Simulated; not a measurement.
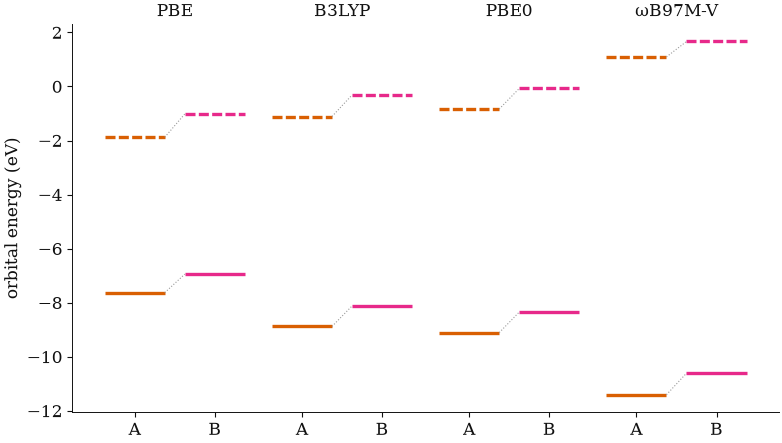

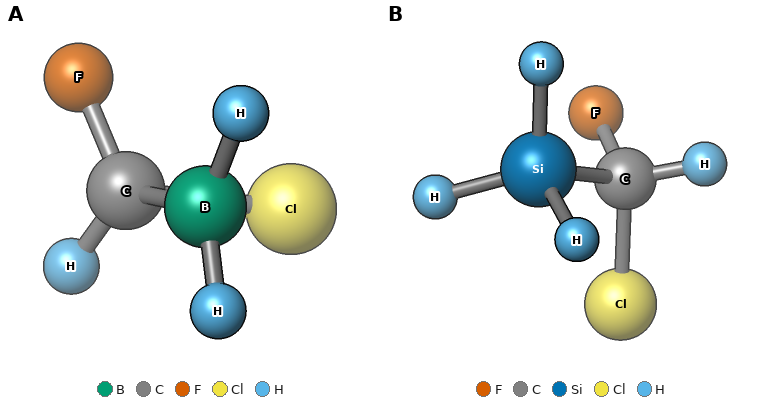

One change: A, CH₃BClF (SMILES B[C@@H](F)Cl), becomes B, CH₄ClFSi (SMILES F[C@@H]([SiH3])Cl). BH₂ on C is replaced by SiH₃. HOMO (solid) and LUMO (dashed) computed in def2-TZVPP at PBE0-D4/def2-TZVP geometries, both minima by their frequencies, gas phase. Empty levels above zero depend strongly on the basis.

### What does the change do to HOMO and LUMO?

PBE: the HOMO rises by 0.69 eV, the LUMO rises by 0.86 eV, and the separation goes from 5.75 to 5.93 eV. B3LYP: the HOMO rises by 0.76 eV, the LUMO rises by 0.80 eV, and the separation goes from 7.77 to 7.81 eV. PBE0: the HOMO rises by 0.76 eV, the LUMO rises by 0.76 eV, and the separation goes from 8.27 to 8.27 eV. ωB97M-V: the HOMO rises by 0.80 eV, the LUMO rises by 0.57 eV, and the separation goes from 12.50 to 12.27 eV.

### Do the functionals agree on the effect?

They agree on the direction for both levels; the HOMO shift lies between 0.69 and 0.80 eV and the LUMO shift between 0.57 and 0.86 eV, while the separations themselves differ by up to 6.8 eV between functionals.
